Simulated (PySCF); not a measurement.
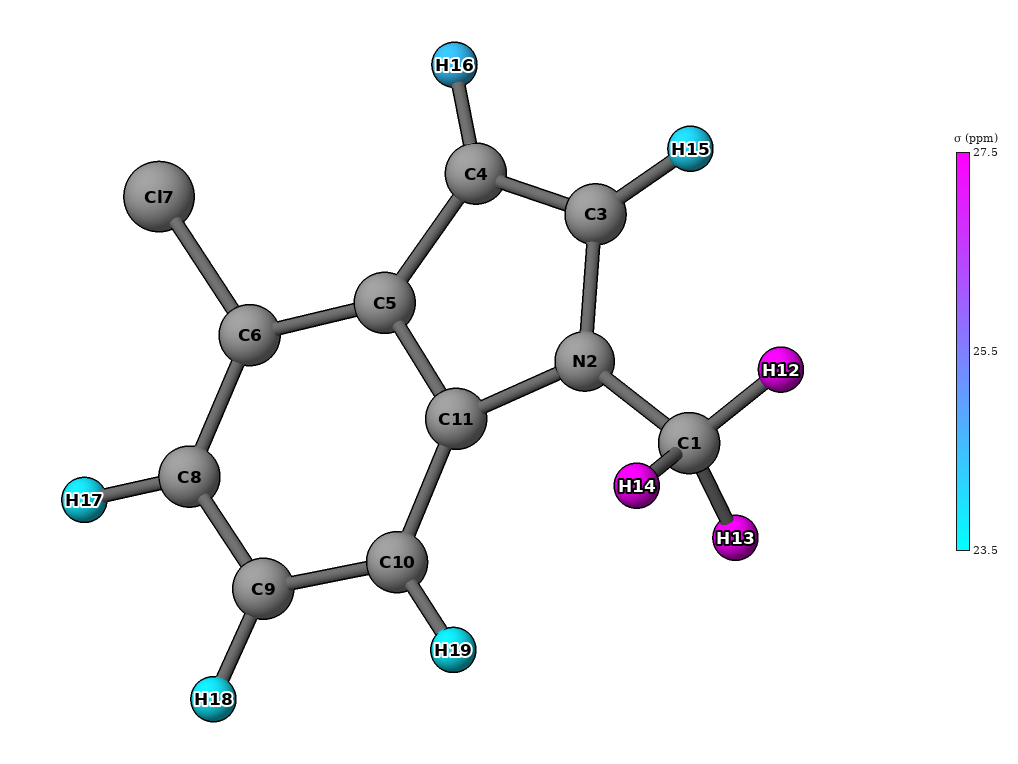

Atoms are coloured by their isotropic NMR shieldings (H only, the others grey). The computed structure is the end point of a PBE0-D3(BJ)/def2-SVP optimisation. No frequency run is at hand to confirm it as a minimum. Properties computed with GIAO PBE0/pcSseg-1 NMR shielding, non-relativistic, IEF-PCM chloroform (PySCF 2.14.0).

Q: Which H atom is the most shielded (lowest chemical shift)?

A: H13, H14 (27.46 ppm).

Q: Which H atom is the least shielded (highest chemical shift)?

A: H19 (23.77 ppm).

Q: How wide is the range of H shifts?

A: 3.69 ppm.

List the isotropic NMR shieldings of the H atoms.

| atom | σ (ppm) |
| --- | --- |
| H12 | 27.40 |
| H13 | 27.46 |
| H14 | 27.46 |
| H15 | 24.04 |
| H16 | 24.43 |
| H17 | 23.86 |
| H18 | 23.81 |
| H19 | 23.77 |

Timing: the PBE0/pcSseg-1 NMR shielding run behind this (19 atoms in its input) took 2.4 min of wall time on one thread (processor not recorded).
